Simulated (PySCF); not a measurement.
CsSn (quartet)

```json
{"atom": "Cs", "x (Å)": "0.0000", "y (Å)": "0.0000", "z (Å)": "-1.7050"}
{"atom": "Sn", "x (Å)": "0.0000", "y (Å)": "0.0000", "z (Å)": "1.8900"}
```

Core potentials replace the inner electrons of Cs and Sn.

The calculation used PBE0/def2-SVPD, non-relativistic Hamiltonian with scalar-relativistic core potentials where named, at a bond length of 3.595 Å in PySCF.

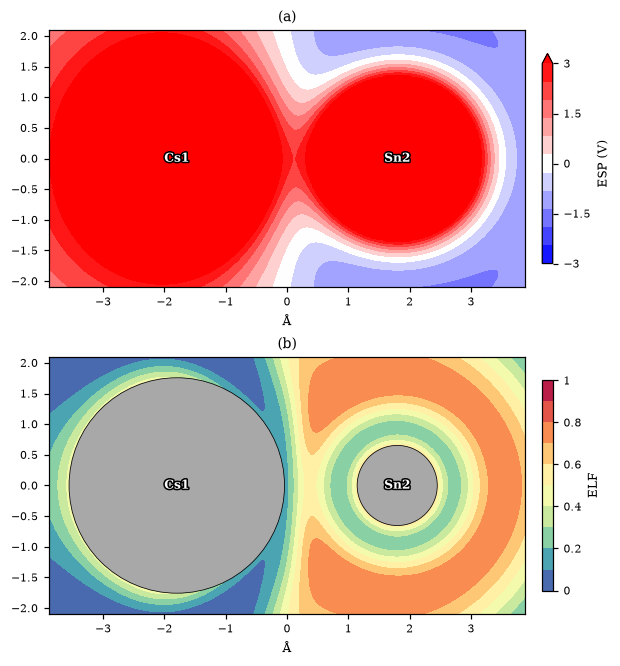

Figure 1. (a) electrostatic potential; (b) electron localisation function on a plane that holds the molecular axis. Grey discs cover the atomic cores in the ELF map.

> What do the fields say about this system?

The section cuts through Cs and Sn sites.
Cs–Sn (3.59 Å): the ELF peaks at about 0.55 in the valence shell of Sn, 1.4 Å from its nucleus, and is about 0.20 at the midpoint.
In this plane, outside the dense part of the molecule, the potential is most negative (−1.4 V) near Sn2.

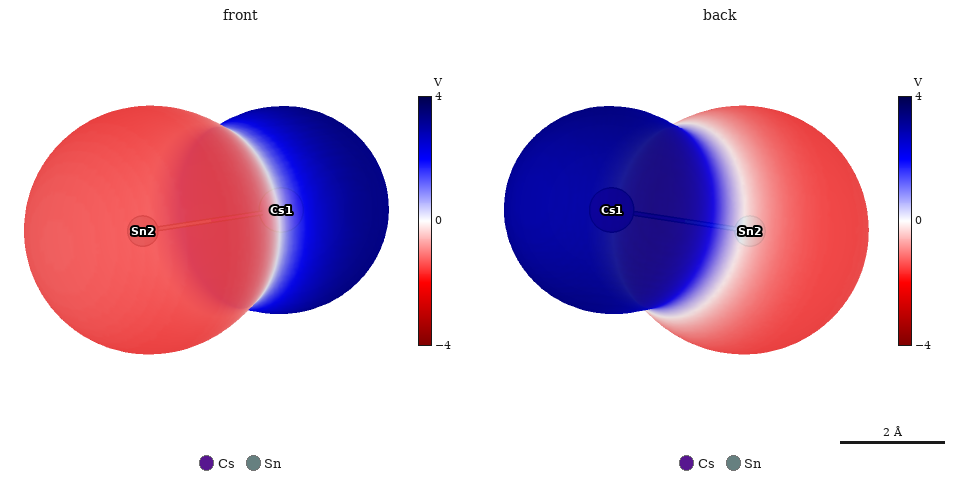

Figure 2. The electrostatic potential painted on the density surface at 0.002 e/bohr³, seen from the front and from behind; the colour scale runs from red (negative) to blue (positive).

> Describe the electrostatic potential map.

The most negative region (about −1.5 V) lies over Sn2, the most positive (about +3.3 V) over Cs1.
